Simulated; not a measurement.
# Ge: candidate structures, part 2 of 4

Aim: relax 2 candidate structures of Ge by the same steps and rank them by energy.

DFT r2SCAN, scalar-relativistic, plane waves, PAW.

## 4. Relaxing cell and atoms (candidate A)

input.yaml

```yaml
crystal:
  lattice:
    - [2.9721769567, 0.0, 0.0]
    - [-1.4860884784, 2.5739807491, 0.0]
    - [0.0, 0.0, 4.8455246569]
  atoms:
    - { symbol: Ge, position: [0.3333333333, 0.6666666667, 0.25] }
    - { symbol: Ge, position: [0.6666666667, 0.3333333333, 0.75] }
basis:
  ecutwfc: 500
kpoints:
  mp_grid: { grid: [21, 21, 12] }
hamiltonian:
  xc: r2scan
scf:
  occupations: { method: gaussian, width: 0.1 }
output:
  forces: true
  stress: true
  eigenvalues: true
relax:
  adjacent_minimum: "off"
  f_tol: 0.01
  max_steps: 80
  cell: { stress_tol: 0.05 }
```

The log of the run:

```text
Warning: RAYON_NUM_THREADS=1 ignored (pool sized by the plan → 1); use --threads N
Engine: dft, aarch64-unknown-linux-gnu
Pseudopotentials: kind: paw
Pseudopotential: Ge, paw, valence charge 14, recommended cutoff 500 eV (meta_gga), Ge.paw
Functional definition: r2SCAN
  parameter k0 = 0.174
  parameter k1 = 0.065
  parameter a1 = 4.9479
  exchange = r2scan_x(k0 = k0, k1 = k1, a1 = a1)
  correlation = r2scan_c
Crystal: 2 atoms, lattice volume = 37.070 Å³
Basis set: ecut = 500 eV, 941 PW (Γ), exchange–correlation on 96×96×144 points (64 copies of the dense FFT grid, shifted against one another)
Bands: 18, of which v1, the nominal top of the filled ones, is band 14 counted from 1 (13 counted from 0)
Symmetry: 24 space group operations
Space group: P63/mmc (ITA 194), of the structure as read, at distance tolerance 3.3e-5 Å
k-points: 336 of 5292
Non-local potential: Ge, projectors of the file, l = 0: 2, l = 1: 2, l = 2: 3, l = 3: 1
PAW form: soft (Blöchl's): semilocal exchange-correlation on the pseudo side does not see the compensation charge
PAW frozen core: Ge, regenerated for the run's functional (the file was generated under x = pbe(κ = 0.804, μ = 0.2195149727645171), c = pbe(β = 0.06672455060314922))
PAW one-centre angular grid: Ge, 590 points (default); XC on 160 Gauss nodes
Initial density: superposition of atomic densities (neutral atoms: chi_scale 0, normalization atom), corrected by the library's trained network
Initial wavefunctions: pseudopotential atomic-orbital guess
Functional: x = r2scan, c = r2scan; τ floored in thin density (d = 2e-4 eV/Å³)
SCF iter   1: F=—  HF=-8604.644190 eV  |F-HF|=—  |Δ(HF+E_count)|=         —  Δρ=7.09e-3  dr2=5.80e-3  dr2_τ=6.67e-4  ethr=1.77e-3  ⟨swp⟩=5.0  Hψ=24648  notcnv=0
preconditioner: auto → Kerker (q_TF=auto, 2.604 Å⁻¹)  [metal: Δε(μ)=0.024 eV  Ē_g=24.075 eV  σ=0.100 eV  W_gap=0.13  n_scr=10 (ndim 8)  ℏωp=32.3 eV  f_vac=0.000  D(μ)=0.85/eV (n_scr^D=2)]
SCF iter   2: F=—  HF=-8604.658615 eV  |F-HF|=—  |Δ(HF+E_count)|=   1.44e-2  Δρ=2.57e-3  dr2=1.05e-3  dr2_τ=1.96e-5  ethr=2.07e-5  ⟨swp⟩=2.0  Hψ=14666  notcnv=0  defer=118
SCF iter   3: F=—  HF=-8604.659638 eV  |F-HF|=—  |Δ(HF+E_count)|=   1.02e-3  Δρ=1.67e-3  dr2=5.32e-4  dr2_τ=6.24e-6  ethr=3.75e-6  ⟨swp⟩=2.0  Hψ=7059  notcnv=0  defer=118
SCF iter   4: F=—  HF=-8604.660564 eV  |F-HF|=—  |Δ(HF+E_count)|=   9.26e-4  Δρ=3.25e-4  dr2=3.36e-5  dr2_τ=1.60e-7  ethr=1.90e-6  ⟨swp⟩=2.0  Hψ=7278  notcnv=0  defer=118
SCF iter   5: F=—  HF=-8604.660620 eV  |F-HF|=—  |Δ(HF+E_count)|=   5.61e-5  Δρ=6.29e-5  dr2=1.69e-6  dr2_τ=1.38e-8  ethr=1.20e-7  ⟨swp⟩=2.0  Hψ=7278  notcnv=0  defer=118
SCF iter   6: F=—  HF=-8604.660623 eV  |F-HF|=—  |Δ(HF+E_count)|=   2.29e-6  Δρ=2.06e-5  dr2=1.43e-7  dr2_τ=8.33e-10  ethr=6.03e-9  ⟨swp⟩=2.0  Hψ=7280  notcnv=0  defer=118
SCF iter   7: F=-8604.660623 eV  HF=-8604.660623 eV  |F-HF|=3.87e-9  |Δ(HF+E_count)|=   9.03e-8  Δρ=3.29e-6  dr2=3.26e-9  dr2_τ=5.89e-11  ethr=3.57e-10  ⟨swp⟩=5.6  Hψ=21750  notcnv=0
SCF 1 converged in 7 iterations: F = -8604.660623 eV  dr2 = 3.26e-9
relax step   1: F+E_penalty+E_count = -8604.66062279 eV  Δ(F+E_penalty+E_count) = +0.000e0 eV  max|allowed force component| = 1.203e-16 eV/Å  Δτ_max = 0.0000 Å  P = +0.740 GPa  Ω = 37.070 Å³  (7 SCF iters, dr2 threshold 1.00e-7 eV, accepted)
Crystal: 2 atoms, lattice volume = 37.648 Å³
Basis set: ecut = 500 eV, 989 PW (Γ), exchange–correlation on 96×96×144 points (64 copies of the dense FFT grid, shifted against one another)
Initial density: handed on by an earlier stage of this run
Initial wavefunctions: those handed on with the density
iter 1 solved again at ethr=2.14e-7 eV; its pass at ethr=3.10e-3 eV (dr2=5.99e-5 eV) is discarded
SCF iter   1: F=—  HF=-8604.659208 eV  |F-HF|=—  |Δ(HF+E_count)|=         —  Δρ=4.08e-4  dr2=5.16e-5  dr2_τ=4.92e-4  ethr=2.14e-7  ⟨swp⟩=2.0  Hψ=32846  notcnv=0
preconditioner: auto → Kerker (q_TF=auto, 2.597 Å⁻¹)  [metal: Δε(μ)=0.023 eV  Ē_g=23.842 eV  σ=0.100 eV  W_gap=0.13  n_scr=10 (ndim 8)  ℏωp=32.0 eV  f_vac=0.000  D(μ)=0.92/eV (n_scr^D=2)]
SCF iter   2: F=—  HF=-8604.661917 eV  |F-HF|=—  |Δ(HF+E_count)|=   2.71e-3  Δρ=2.13e-4  dr2=1.36e-5  dr2_τ=1.25e-7  ethr=1.84e-7  ⟨swp⟩=2.0  Hψ=10775  notcnv=0
SCF iter   3: F=—  HF=-8604.661926 eV  |F-HF|=—  |Δ(HF+E_count)|=   8.53e-6  Δρ=1.16e-4  dr2=2.88e-6  dr2_τ=9.35e-8  ethr=4.85e-8  ⟨swp⟩=2.0  Hψ=10750  notcnv=0
SCF iter   4: F=—  HF=-8604.661925 eV  |F-HF|=—  |Δ(HF+E_count)|=   8.86e-7  Δρ=4.62e-5  dr2=7.49e-7  dr2_τ=9.00e-9  ethr=1.03e-8  ⟨swp⟩=2.0  Hψ=10720  notcnv=0
SCF iter   5: F=-8604.661925 eV  HF=-8604.661925 eV  |F-HF|=5.55e-8  |Δ(HF+E_count)|=   4.12e-7  Δρ=1.48e-5  dr2=8.48e-8  dr2_τ=5.81e-10  ethr=7.14e-10  ⟨swp⟩=5.0  Hψ=23606  notcnv=0
SCF 2 converged in 5 iterations: F = -8604.661925 eV  dr2 = 8.48e-8
relax step   2: F+E_penalty+E_count = -8604.66192521 eV  Δ(F+E_penalty+E_count) = -1.302e-3 eV  max|allowed force component| = 6.476e-17 eV/Å  Δτ_max = 0.0000 Å  P = -0.340 GPa  Ω = 37.648 Å³  energy of the carried Pulay correction = -2.078e-4 eV  (5 SCF iters, dr2 threshold 2.00e-7 eV, accepted)
Crystal: 2 atoms, lattice volume = 37.588 Å³
Basis set: ecut = 500 eV, 965 PW (Γ), exchange–correlation on 96×96×144 points (64 copies of the dense FFT grid, shifted against one another)
iter 1 solved again at ethr=1.09e-7 eV; its pass at ethr=3.10e-3 eV (dr2=3.04e-5 eV) is discarded
SCF iter   1: F=—  HF=-8604.662602 eV  |F-HF|=—  |Δ(HF+E_count)|=         —  Δρ=2.43e-4  dr2=2.92e-5  dr2_τ=4.45e-5  ethr=1.09e-7  ⟨swp⟩=2.0  Hψ=32021  notcnv=0
preconditioner: auto → Kerker (q_TF=auto, 2.598 Å⁻¹)  [metal: Δε(μ)=0.003 eV  Ē_g=23.852 eV  σ=0.100 eV  W_gap=0.02  n_scr=10 (ndim 8)  ℏωp=32.0 eV  f_vac=0.000  D(μ)=0.95/eV (n_scr^D=2)]
SCF iter   2: F=—  HF=-8604.662734 eV  |F-HF|=—  |Δ(HF+E_count)|=   1.32e-4  Δρ=1.34e-4  dr2=8.25e-6  dr2_τ=2.20e-8  ethr=1.04e-7  ⟨swp⟩=2.0  Hψ=7391  notcnv=0
SCF iter   3: F=—  HF=-8604.662735 eV  |F-HF|=—  |Δ(HF+E_count)|=   1.25e-6  Δρ=5.45e-5  dr2=1.45e-6  dr2_τ=1.08e-8  ethr=2.95e-8  ⟨swp⟩=2.0  Hψ=7308  notcnv=0
SCF iter   4: F=—  HF=-8604.662735 eV  |F-HF|=—  |Δ(HF+E_count)|=   1.61e-7  Δρ=2.36e-5  dr2=2.64e-7  dr2_τ=1.71e-9  ethr=5.17e-9  ⟨swp⟩=3.0  Hψ=10931  notcnv=0
SCF iter   5: F=-8604.662735 eV  HF=-8604.662735 eV  |F-HF|=1.88e-8  |Δ(HF+E_count)|=   4.86e-8  Δρ=9.08e-6  dr2=2.60e-8  dr2_τ=1.70e-10  ethr=7.14e-10  ⟨swp⟩=4.1  Hψ=18250  notcnv=0
SCF 3 converged in 5 iterations: F = -8604.662735 eV  dr2 = 2.60e-8
relax step   3: F+E_penalty+E_count = -8604.66273549 eV  Δ(F+E_penalty+E_count) = -8.103e-4 eV  max|allowed force component| = 2.174e-16 eV/Å  Δτ_max = 0.0000 Å  P = -0.217 GPa  Ω = 37.588 Å³  energy of the carried Pulay correction = -1.864e-4 eV  (5 SCF iters, dr2 threshold 2.00e-7 eV, accepted)
[... 12 lines left out ...]
relax step   4: F+E_penalty+E_count = -8604.65871524 eV  Δ(F+E_penalty+E_count) = +4.020e-3 eV  max|allowed force component| = 8.789e-17 eV/Å  Δτ_max = 0.0000 Å  P = +0.514 GPa  Ω = 37.357 Å³  energy of the carried Pulay correction = -1.034e-4 eV  (7 SCF iters, dr2 threshold 2.00e-7 eV, rejected (line search))
[... 14 lines left out ...]
relax step   5: F+E_penalty+E_count = -8604.66436349 eV  Δ(F+E_penalty+E_count) = -1.628e-3 eV  max|allowed force component| = 1.064e-16 eV/Å  Δτ_max = 0.0000 Å  P = -0.066 GPa  Ω = 37.528 Å³  energy of the carried Pulay correction = -1.650e-4 eV  (9 SCF iters, accepted)
[... 11 lines left out ...]
relax step   6: F+E_penalty+E_count = -8604.66214462 eV  Δ(F+E_penalty+E_count) = +2.219e-3 eV  max|allowed force component| = 1.018e-16 eV/Å  Δτ_max = 0.0000 Å  P = +0.133 GPa  Ω = 37.486 Å³  energy of the carried Pulay correction = -1.497e-4 eV  (7 SCF iters, dr2 threshold 1.66e-7 eV, rejected (line search))
[... 13 lines left out ...]
relax step   7: F+E_penalty+E_count = -8604.66461235 eV  Δ(F+E_penalty+E_count) = -2.489e-4 eV  max|allowed force component| = 1.989e-16 eV/Å  Δτ_max = 0.0000 Å  P = -0.012 GPa  Ω = 37.514 Å³  energy of the carried Pulay correction = -1.597e-4 eV  (9 SCF iters, accepted)
[... 9 lines left out ...]
relax step   8: F+E_penalty+E_count = -8604.66470819 eV  Δ(F+E_penalty+E_count) = -9.584e-5 eV  max|allowed force component| = 1.850e-16 eV/Å  Δτ_max = 0.0000 Å  P = +0.017 GPa  Ω = 37.493 Å³  energy of the carried Pulay correction = -1.523e-4 eV  (5 SCF iters, dr2 threshold 6.39e-8 eV, accepted)
Basis set: ecut = 500 eV, 967 PW (Γ), exchange–correlation on 96×96×160 points (64 copies of the dense FFT grid, shifted against one another)
Initial wavefunctions: pseudopotential atomic-orbital guess (no wavefunctions were taken with the density)
iter 1 solved again at ethr=6.41e-9 eV; its pass at ethr=3.10e-3 eV (dr2=1.79e-6 eV) is discarded
SCF iter   1: F=—  HF=-8604.664794 eV  |F-HF|=—  |Δ(HF+E_count)|=         —  Δρ=1.58e-4  dr2=2.50e-7  dr2_τ=3.93e-7  ethr=6.41e-9  ⟨swp⟩=4.0  Hψ=43718  notcnv=0
preconditioner: auto → Kerker (q_TF=auto, 2.599 Å⁻¹)  [metal: Δε(μ)=0.014 eV  Ē_g=23.870 eV  σ=0.100 eV  W_gap=0.08  n_scr=10 (ndim 8)  ℏωp=32.1 eV  f_vac=0.000  D(μ)=0.81/eV (n_scr^D=2)]
SCF iter   2: F=—  HF=-8604.664874 eV  |F-HF|=—  |Δ(HF+E_count)|=   7.97e-5  Δρ=8.06e-5  dr2=8.22e-8  dr2_τ=2.90e-7  ethr=8.93e-10  ⟨swp⟩=2.0  Hψ=10719  notcnv=0
SCF iter   3: F=—  HF=-8604.664903 eV  |F-HF|=—  |Δ(HF+E_count)|=   2.91e-5  Δρ=1.20e-5  dr2=4.99e-9  dr2_τ=5.84e-9  ethr=2.94e-10  ⟨swp⟩=3.0  Hψ=10620  notcnv=0
SCF iter   4: F=—  HF=-8604.664904 eV  |F-HF|=—  |Δ(HF+E_count)|=   5.70e-7  Δρ=2.97e-6  dr2=1.18e-9  dr2_τ=2.26e-10  ethr=1.78e-11  ⟨swp⟩=2.0  Hψ=10777  notcnv=0
SCF iter   5: F=—  HF=-8604.664904 eV  |F-HF|=—  |Δ(HF+E_count)|=   2.12e-8  Δρ=4.27e-7  dr2=7.84e-11  dr2_τ=1.13e-12  ethr=4.22e-12  ⟨swp⟩=2.0  Hψ=7384  notcnv=0
SCF iter   6: F=-8604.664904 eV  HF=-8604.664904 eV  |F-HF|=1.09e-11  |Δ(HF+E_count)|=  6.18e-11  Δρ=1.09e-7  dr2=4.24e-12  dr2_τ=1.33e-13  ethr=1.00e-12  ⟨swp⟩=5.0  Hψ=22893  notcnv=0
SCF 9 converged in 6 iterations: F = -8604.664904 eV  dr2 = 4.24e-12
relax step   9: F+E_penalty+E_count = -8604.66490380 eV  Δ(F+E_penalty+E_count) = -1.956e-4 eV  max|allowed force component| = 1.527e-16 eV/Å  Δτ_max = 0.0000 Å  P = +0.020 GPa  Ω = 37.493 Å³  stress off target by 2.78e-2 GPa  SCF on the basis re-selected at this cell (its energy is not comparable with the rows above)  (6 SCF iters)
basis re-selected at this cell: Δ(F+E_penalty+E_count) = -1.956e-4 eV, ΔP = +0.002 GPa vs the last step (what re-selecting the basis moved, of the pressure what is left beyond the Pulay correction that the steps carried, after the strain that the cell walked since its last selection, with what the two solves' SCF thresholds leave and, on support functions, any second-order correction that the steps lacked; it is no measure of the basis error at this ecutwfc). The dense FFT grid was sized anew with the basis: this SCF ran on 24×24×40 points, the steps before it on 24×24×36, so part of this shift can come from that change (see relax.cell in the input reference). This SCF's stress stands 2.78e-2 GPa from its target on what of the cell is left free (relax.cell.stress_tol is 5.00e-2 GPa) and its largest allowed force component is 1.53e-16 eV/Å (relax.f_tol is 1.00e-2 eV/Å): within both
SCF converged after 6 iterations
Free energy (F): -8604.664904 eV
Harris-Foulkes:  -8604.664904 eV  (|F-HF|=1.09e-11)
Internal energy: -8604.660870 eV  (E = F + TS)
E sigma→0 (E₀):  -8604.662887 eV
Entropy (-TS):   -0.004034 eV (-2.017 meV/atom)
Fermi energy:    11.146267 eV
--- Per-component energies (eV) ---
  E_band       = -242.316773
  E_kinetic    = 219.571240
  E_local      = -4247.036040  (includes V_loc(G=0)·N_el)
  E_nonlocal   = 832.600874
  E_hartree    = 1858.444277
  E_xc         = -137.872166
  E_vxc        = -136.148395  (∫ρ·V_xc dr)
  E_paw        = -4060.283925  (= ΣΔE_a)
  E_vpaw       = -636.326923  (= ΣTr[D̂ρ^β])
  E_aug_tail   = 0.000029  (compensation charges beyond the density's cutoff)
  E_vtau       = 8.133818  (kinetic-family band-sum trace: ∫τ·v_τ [+ j·A + Jᵃ·Aᵃ] dr)
  E_ewald      = -3067.913629
  E_core_change = -2.171532  (= ΣΔE_core)
  E_smearing   = -0.004034  (= −TS)
  E_closure    = 0.000000  (closes the sum)
  Σ components = -8604.664904   (vs F -8604.664904, Δ=0.00e0)
--- Forces (eV/Å), atoms counted from 1 ---
  atom   1  Ge     0.00000000     0.00000000     0.00000000
  atom   2  Ge    -0.00000000    -0.00000000     0.00000000
  max |Σ_I F_I| component: 1.85e-17 eV/Å
--- Stress (GPa, compression-positive) ---
        0.027782       0.000000       0.000000
        0.000000       0.027782       0.000000
        0.000000       0.000000       0.003155
  P = ⅓ Tr σ = 0.0196 GPa (0.196 kbar)
--- Band table (eV; the first three rows and the last of 336) ---
  k-point 0: bands = ["-14.3495", "-14.3473", "-14.3358", "-14.3358", "-14.3289", "-14.3289", "-14.2953", "-14.2953", "-14.2408", "-14.2408", "-2.8315", "2.3763", "5.0979", "18.8796", "18.8796", "20.0019", "20.7575", "20.7575"]
  k-point 1: bands = ["-14.3494", "-14.3472", "-14.3364", "-14.3364", "-14.3293", "-14.3293", "-14.2937", "-14.2937", "-14.2414", "-14.2414", "-2.7878", "2.0461", "5.5144", "18.9123", "18.9123", "19.4154", "20.7368", "20.7368"]
  k-point 2: bands = ["-14.3490", "-14.3471", "-14.3376", "-14.3376", "-14.3306", "-14.3306", "-14.2894", "-14.2894", "-14.2433", "-14.2433", "-2.6569", "1.3665", "6.4526", "18.1048", "19.0087", "19.0087", "20.6708", "20.6708"]
  k-point 335: bands = ["-14.3457", "-14.3457", "-14.3085", "-14.3085", "-14.2859", "-14.2859", "-14.2840", "-14.2840", "-14.2381", "-14.2381", "5.2190", "5.2190", "7.4421", "7.4421", "8.5834", "8.5834", "17.1253", "17.1253"]
--- Relaxed structure (8 steps of the walk, 6 accepted, 1 SCFs on fresh bases) ---
  F+E_penalty+E_count = -8604.66490380 eV   max|allowed force component| = 1.527e-16 eV/Å   (the final SCF, on the basis selected at the relaxed cell)
  cell:  # Å, volume = 37.4928 Å³
    - [2.9449471408220718, 2.8602922642909323e-11, 0.0]
    - [-1.472473570435807, 2.5503990367399614, 0.0]
    - [0.0, 0.0, 4.991857602140452]
  atoms:
    - { symbol: Ge, position: [0.3333333333333333, 0.6666666666666667, 0.25000000000000006] }
    - { symbol: Ge, position: [0.6666666666666666, 0.33333333333333337, 0.7500000000000001] }
```

Wall time 3.9 min (1 thread of an Arm CPU, shared host); peak memory 0.61 GiB.

Relaxation path:

| step | energy from step 1 (eV/cell) | largest force component (eV/Å) | pressure (GPa) | volume (Å³) |
| --- | --- | --- | --- | --- |
| 1 | 0.0000 | 0.0000 | 0.74 | 37.07 |
| 2 | -0.0013 | 0.0000 | -0.34 | 37.65 |
| 3 | -0.0021 | 0.0000 | -0.22 | 37.59 |
| 4 | 0.0019 | 0.0000 | 0.51 | 37.36 |
| 5 | -0.0037 | 0.0000 | -0.07 | 37.53 |
| 6 | -0.0015 | 0.0000 | 0.13 | 37.49 |
| 7 | -0.0040 | 0.0000 | -0.01 | 37.51 |
| 8 | -0.0041 | 0.0000 | 0.02 | 37.49 |
| 9 | -0.0043 | 0.0000 | 0.02 | 37.49 |

Step 1 is the start. Step 9 repeats the geometry before it on a plane-wave basis chosen anew for that cell, so its energy need not be comparable with the rows above. The walk judges its steps with a correction for the finite basis (Pulay term) that this column leaves out, so accepted steps can climb here and lower ones be refused.

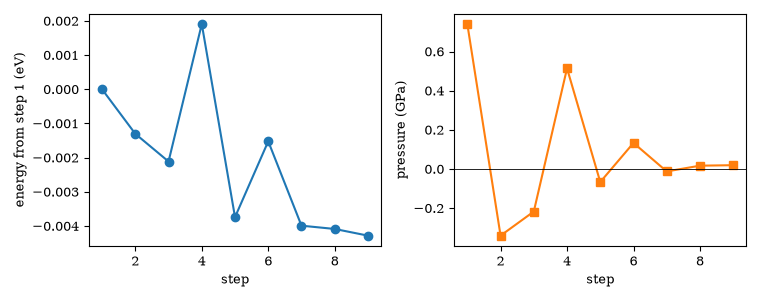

Energy and pressure along the relaxation.

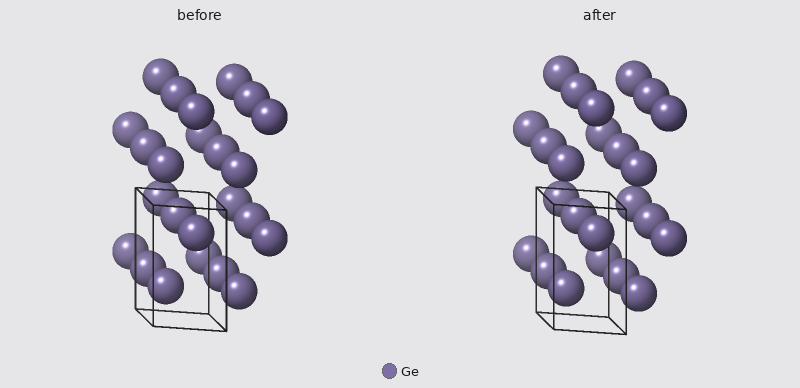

Before and after, at one scale.

|  | before | after | change |
| --- | --- | --- | --- |
| a (Å) | 2.972 | 2.945 | -0.9 % |
| b (Å) | 2.972 | 2.945 | -0.9 % |
| c (Å) | 4.846 | 4.992 | +3.0 % |
| volume (Å³/atom) | 18.53 | 18.75 | +1.1 % |
| shortest distance (Å) | 2.969 | 2.945 | -0.8 % |
| space group (0.01 Å) | P6_3/mmc | P6_3/mmc | same |

Forces and stress were held to the start's 24 operations: a distortion of lower symmetry was not tested.

## 5. Candidate B: omega type (P6/mmm, No. 191)

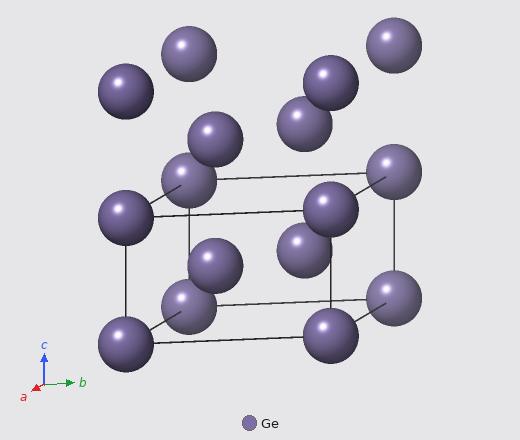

The start of candidate B, seen slightly off an axis (germanium purple); 1×1×2 cells, with atoms on the faces drawn twice.

```
Ge
1.0
     5.31309    0.00000    0.00000
    -2.65654    4.60127    0.00000
     0.00000    0.00000    3.25715
Ge
3
Direct
  0.00000 0.00000 0.00000
  0.33333 0.66667 0.50000
  0.66667 0.33333 0.50000
```

## 6. Quick check of gap, pressure and forces (candidate B)

input.yaml

```yaml
crystal:
  lattice:
    - [5.3130853233, 0.0, 0.0]
    - [-2.6565426616, 4.6012668624, 0.0]
    - [0.0, 0.0, 3.2571523069]
  atoms:
    - { symbol: Ge, position: [0.0, 0.0, 0.0] }
    - { symbol: Ge, position: [0.3333333333, 0.6666666667, 0.5] }
    - { symbol: Ge, position: [0.6666666667, 0.3333333333, 0.5] }
basis:
  ecutwfc: 500
kpoints:
  mp_grid: { grid: [6, 6, 6] }
hamiltonian:
  xc: r2scan
scf:
  occupations: { method: gaussian, width: 0.1 }
  lower_state_search: "off"
output:
  forces: true
  stress: true
  eigenvalues: true
```

The log of the run (excerpt; [...] marks lines left out):

```text
[...]
SCF converged after 7 iterations
Free energy (F): -12905.946645 eV
[...]
E sigma→0 (E₀):  -12905.943413 eV
Entropy (-TS):   -0.006466 eV (-2.155 meV/atom)
Fermi energy:    6.576204 eV
[...]
--- Forces (eV/Å), atoms counted from 1 ---
  atom   1  Ge    -0.00000000     0.00000000     0.00000000
  atom   2  Ge     0.00000000     0.00000000     0.00000000
  atom   3  Ge    -0.00000000    -0.00000000     0.00000000
[...]
--- Stress (GPa, compression-positive) ---
      -10.833763       0.000000       0.000000
        0.000000     -10.833763       0.000000
        0.000000       0.000000     -13.130151
  P = ⅓ Tr σ = -11.5992 GPa (-115.992 kbar)
--- Band table (eV; the first three rows and the last of 28) ---
[... band rows left out ...]
[...]
```

Wall time 12 s (1 thread of an Arm CPU, shared host); peak memory 0.51 GiB.

The probe gives pressure -11.6 GPa, largest force 0.00 eV/Å, gap on this mesh none (metal). Stress or forces are large, so a loose relaxation on a coarse mesh comes first.

[end of part 2 of 4]
